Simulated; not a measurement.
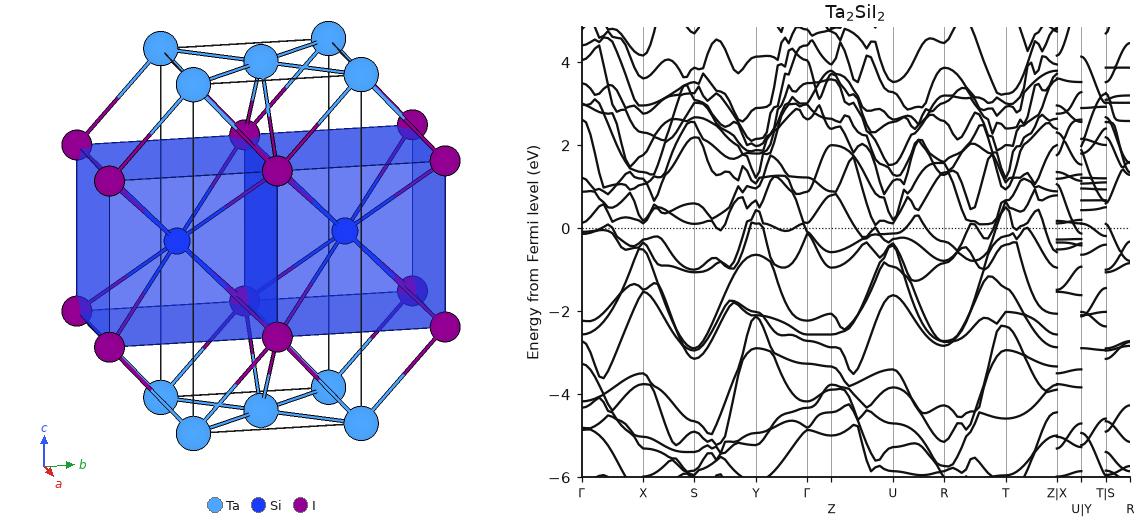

Band structure, beside the structure. Energies are counted from the Fermi level.

Structure: Ta₂SiI₂, space group Pmmm, 5 atoms in the cell.

DFT PBE, scalar-relativistic, plane waves, PAW, no spin polarisation, 12×10×6 k mesh, 420 eV cutoff, Gaussian smearing of 0.1 eV.

Question: Does this material conduct, going by its bands?

Answer: A metal: 3 bands cross the Fermi level along this path.

Question: By band count a gap could open at this filling. What closes it?

Answer: The last band that the electron count would fill rises to 0.51 eV above the Fermi level at T, leaving holes there, and the next band dips to 0.58 eV below it between S and R, holding electrons: an overlap of 1.09 eV.

Question: Which levels at R lie nearest to the Fermi level?

Answer: At R the nearest levels lie 0.32 eV below and 1.29 eV above the Fermi level.

The structure is an invented one, so it need not be a known or stable phase. Spin-orbit coupling is left out, which matters for Ta.

Run time: the PBE single point behind this (5 atoms in its input) took 2.6 min of wall time on one thread of Arm Neoverse V2, with a peak memory of 1.2 GiB. The host was shared, so the time is rough. The program was a development build.
